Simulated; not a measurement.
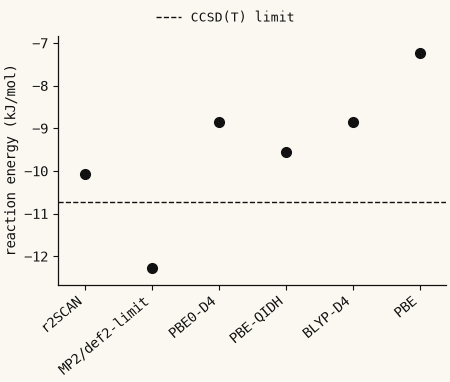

Electronic reaction energy of C₃H₆Cl₂ (ClCCCCl) + C₃H₈ (CCC) → C₄H₉Cl (CC(C)CCl) + C₂H₅Cl (CCCl) (SMILES in brackets) at several levels (functionals in def2-TZVPP unless a basis is named), isolated molecules at PBE0-D4 triple-zeta geometries, minima by their frequencies, no zero-point or thermal terms. The line is frozen-core CCSD(T) at the basis limit (MP2 extrapolated from triple and quadruple zeta, plus CCSD(T) less MP2 in a smaller set). PBE-QIDH holds a correlation term that converges slowly with the basis, so part of the distance to the limit is basis error. No dispersion term is added to r2SCAN, PBE-QIDH and PBE.

### Which level comes closest to the line (CCSD(T) limit), and which misses most?

Closest r2SCAN (−10.1 kJ/mol), against −10.7 kJ/mol; farthest PBE (−7.2 kJ/mol).

### Give the values.

| level | kJ/mol | less CCSD(T) limit |
| --- | --- | --- |
| r2SCAN | −10.1 | 0.7 |
| MP2/def2-limit | −12.3 | −1.6 |
| PBE0-D4 | −8.8 | 1.9 |
| PBE-QIDH | −9.6 | 1.2 |
| BLYP-D4 | −8.8 | 1.9 |
| PBE | −7.2 | 3.5 |
| CCSD(T) limit | −10.7 | 0.0 |

Known limits of this run: one conformer of each flexible molecule.
